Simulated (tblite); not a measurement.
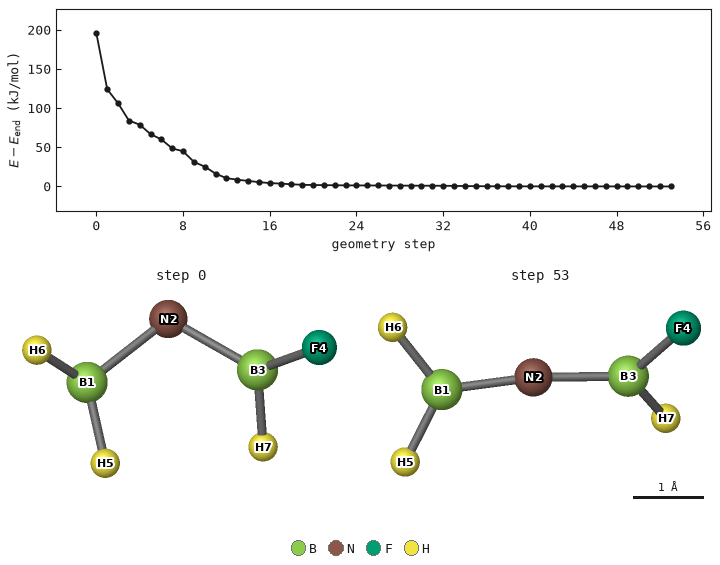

First and last geometry of a relaxation of B₂NH₃F (multiplicity 2), with the history of the run. A ball-and-stick model, seen at a tilt.

Computed with GFN2-xTB geometry optimisation, gas phase in tblite 0.8.0. 

> Read the history and describe the run.

It converged. Over 53 geometry steps the energy falls by 195.8 kJ/mol. The atom that moves furthest after the best rigid fit is N2 (1.00 Å). By element the largest moves are N 1.00 Å, H 0.85 Å, F 0.34 Å, B 0.26 Å. Among the contacts that change: B1–N2 1.531 → 1.323 Å, N2–B3 1.499 → 1.366 Å, B3–F4 1.448 → 1.332 Å, B1–H5 1.188 → 1.179 Å. Bond angles that change, for instance: B1–N2–B3 107.6° → 172.9°, N2–B1–H5 115.5° → 122.8°, N2–B3–H7 115.4° → 121.7°.

Cost: the GFN2-xTB geometry optimisation behind this (7 atoms in its input) took 0.16 s on one thread of Arm Neoverse V1, with a peak memory of 0.18 GiB. The host was shared, so the time is rough.
